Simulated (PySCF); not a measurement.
**C$_{5}$H$_{6}$ClFO (SMILES C=C(F)/C(Cl)=C\OC): density, localisation and related maps**

Input

```
{"job": {"kind": "nmr", "xc": "PBE", "basis": "pcSseg-1", "solvent": "dimethylsulfoxide", "pop": false}, "charge": 0, "multiplicity": 1}
C     -2.587984    -0.255685     0.413120
C     -1.326200    -0.309665     0.004659
F     -0.673519    -1.490065     0.078151
C     -0.526618     0.780221    -0.540328
Cl    -1.382515     2.265000    -0.762704
C      0.765960     0.756441    -0.897835
O      1.592673    -0.319467    -0.830913
C      2.168070    -0.587649     0.437786
H     -3.074212    -1.137847     0.787608
H     -3.148210     0.657854     0.377760
H      1.208220     1.653442    -1.326688
H      1.407343    -0.772541     1.199920
H      2.769923    -1.483081     0.302437
H      2.807069     0.243041     0.757027
```

Launched as:

```sh
OMP_NUM_THREADS=1 python ens_run.py task.json out
```

Geometry: GFN2-xTB.

Level of theory: PySCF, PBE/pcSseg-1, SCF density, in a dimethylsulfoxide solvent model, non-relativistic.

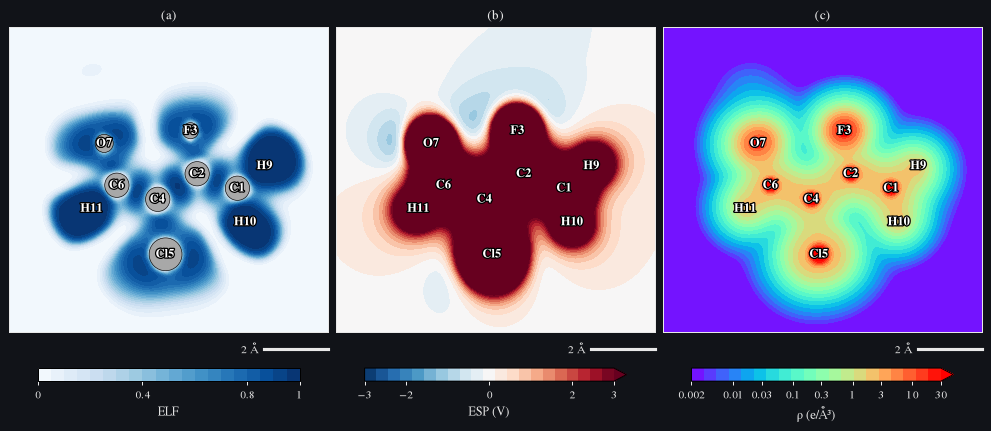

Figure 1. (a) electron localisation function; (b) electrostatic potential; (c) electron density on the plane of atoms C2, C1 and H10. Grey discs cover the atomic cores in the ELF map.

Describe what can be read from this map.

The plane passes through C, F, Cl, O and H nuclei.
C–C (1.33 Å): ρ at the midpoint is about 2.3 e/Å³; the ELF peaks at about 0.90 between the atoms (a multiple bond).
C–F (1.35 Å): ρ at the midpoint is about 2.2 e/Å³, with its minimum of 1.7 e/Å³ about 0.5 Å from C; the ELF peaks at about 0.85 between the atoms: a shared but strongly polarised pair.
C–O (1.36 Å): ρ is about 2.3 e/Å³ halfway, with its minimum of 2 e/Å³ about 0.5 Å from C; the ELF peaks at about 0.90 between the atoms: a polar covalent bond.
C–Cl (1.73 Å): the density is about 1.4 e/Å³ at the midpoint; the ELF peaks at about 0.90 between the atoms, as expected for a shared electron pair.
C–H (1.07 Å): ρ is about 2.1 e/Å³ halfway; the ELF climbs to about 1 towards the hydrogen, as it does in any bond to H; an ordinary covalent bond to hydrogen.
The ELF also peaks beside Cl5, O7 and F3, away from the bonds: lone-pair regions.
In this plane, outside the dense part of the molecule, the potential is most negative (−1.0 V) near O7.

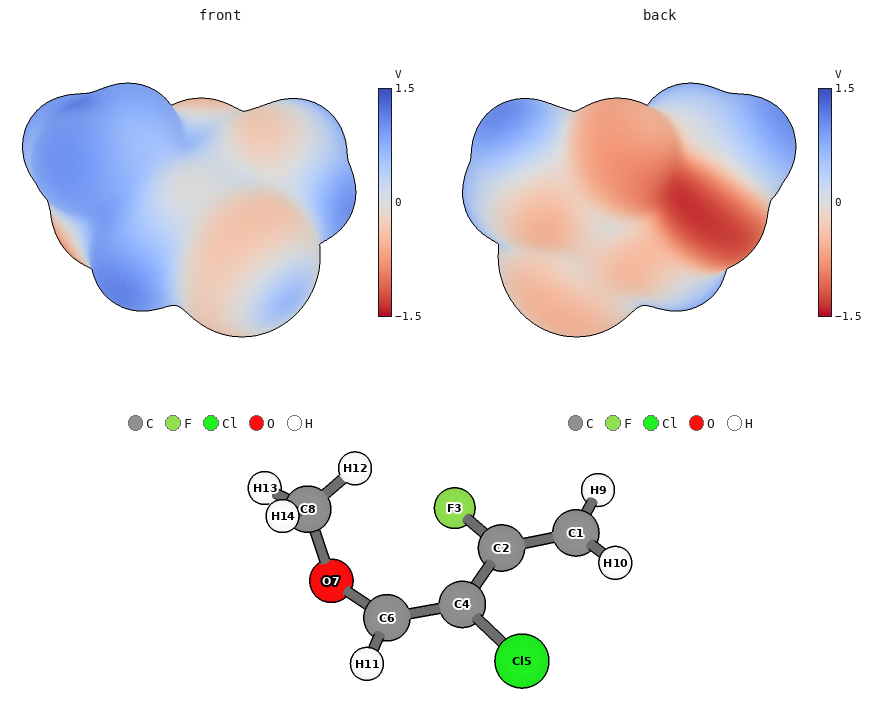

Figure 2. The electrostatic potential painted on the density surface at 0.002 e/bohr³, seen from the front and from behind; red is negative and blue positive. The bare structure is drawn below in the same view.

Which sites attract a positive test charge, and which a negative one?

A positive charge is drawn to the negative regions and a negative charge to the positive ones. The most negative region (about −1.3 V, or −30 kcal/mol for a unit charge) lies over F3 and O7, the most positive (about +1.1 V, or +25 kcal/mol for a unit charge) over C8, H9 and H11. Cl5 shows a σ-hole: about +0.6 V, or +14 kcal/mol for a unit charge at the tip opposite its bond, against about −0.2 V on its flanks.

Time and hardware: the PBE/pcSseg-1 NMR shielding run behind this (14 atoms in its input) took 23 s of wall time on one thread of Arm Neoverse V1, with a peak memory of 0.7 GiB. The host was shared with other jobs, which can slow a run.
